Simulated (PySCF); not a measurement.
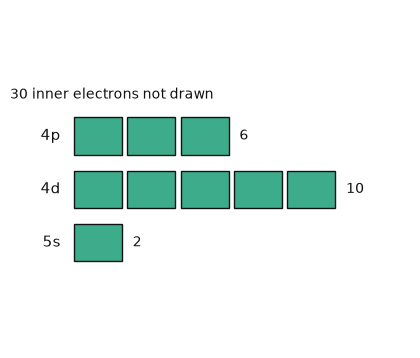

The outer shells of the nominal configuration: a box for each of the 2l + 1 orbitals, shaded by the share of the shell that is filled, with the electron count at the right.

**Atomic calculation, with input and output: In⁺**

- system: In⁺, configuration 1s2 2s2 2p6 3s2 3p6 3d10 4s2 4p6 4d10 5s2, multiplicity 1.
- method: unrestricted BP86, x2c-SVPall, spin-free X2C-1e, Gaussian nucleus (PySCF)

**Input**
```python
from pyscf import gto, scf, dft, mp, cc
import basis_set_exchange as bse
mol = gto.M(atom="In 0 0 0", charge=1, spin=0, symmetry="D2h",
            basis=gto.basis.parse(bse.get_basis("x2c-SVPall", elements=["In"], fmt="nwchem", header=False)),
            nucmod="G")
mf = dft.UKS(mol, xc="B88,P86").sfx2c1e()
mf.irrep_nelec = {'Ag': (9, 9), 'B1g': (2, 2), 'B2g': (2, 2), 'B3g': (2, 2), 'B1u': (3, 3), 'B2u': (3, 3), 'B3u': (3, 3)}
mf.kernel()
```

The script is an equivalent of what the driver set up; the driver started from orbitals of its own, so the log can be shorter than this script's would be, and it computed the properties (radii, ⟨L²⟩, response) afterwards. It also set what the script leaves out: ang = 14. It held the occupations shell by shell, which the script's counts by irreducible representation don't always enforce.

The run was one of a batch that the task file lists, launched with:
```bash
OMP_NUM_THREADS=1 python <driver script> TASK.json OUT
```

**Output (extracts)**
```
damping factor = 0
level_shift factor = 0
DIIS = <class 'pyscf.scf.diis.CDIIS'>
diis_start_cycle = 1
diis_space = 10
diis_damp = 0
SCF conv_tol = 1e-09
SCF conv_tol_grad = None
number electrons alpha = 24  beta = 24
XC functionals = B88,P86
    A. D. Becke.,  Phys. Rev. A 38, 3098 (1988)
    J. P. Perdew.,  Phys. Rev. B 33, 8822 (1986)
cycle= 1 E= -5880.74564919763  delta_E= -0.0077  |g|= 0.0224  |ddm|= 0.468
cycle= 2 E= -5880.74578828636  delta_E= -0.000139  |g|= 0.0126  |ddm|= 0.0624
cycle= 3 E= -5880.74586220765  delta_E= -7.39e-05  |g|= 0.000221  |ddm|= 0.0226
cycle= 4 E= -5880.74586223174  delta_E= -2.41e-08  |g|= 3.79e-07  |ddm|= 0.000451
cycle= 5 E= -5880.74586223175  delta_E= -1.82e-12  |g|= 2.01e-08  |ddm|= 7.8e-07
converged SCF energy = -5880.74586223175  <S^2> = -3.5527137e-15  2S+1 = 1
```

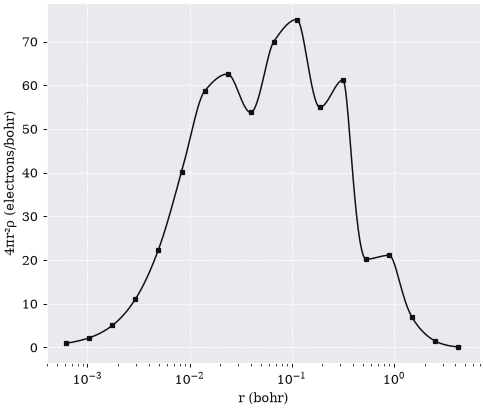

Spherically averaged radial density 4πr²ρ of the mean field; markers are the stored points, which are sparse, and the line is a monotone interpolation between them. The largest stored value is 75.1 electrons/bohr at r = 0.11 bohr. Root-mean-square radii of the shells: 3s 0.372, 3p 0.373, 4s 0.905, 4p 0.986, 4d 1.29, 5s 2.64 bohr.

**What the run reported**

```
      quantity                                                                 value
       outcome                                                             converged
  total energy                                                    −5880.7459 hartree
SCF iterations                                                                     5
      hardware  1 thread of Arm Neoverse V2, 23 GiB of memory available, shared host
```

**What is odd here**

The input is odd on purpose: angular grid far too coarse. The program ran to the end. The state is spherical (⟨L²⟩ = 0), so a coarse angular grid should matter little or not at all here. Radii and densities are those of the two-component orbitals, without the picture-change correction, so the innermost s shells come out slightly too small (about 1 % for 1s near Z = 40, more for heavier atoms).

The PySCF run behind this took 0.05 s on one thread of Arm Neoverse V2. The machine was shared with other jobs. Work shared with other runs, such as the integrals, isn't counted.
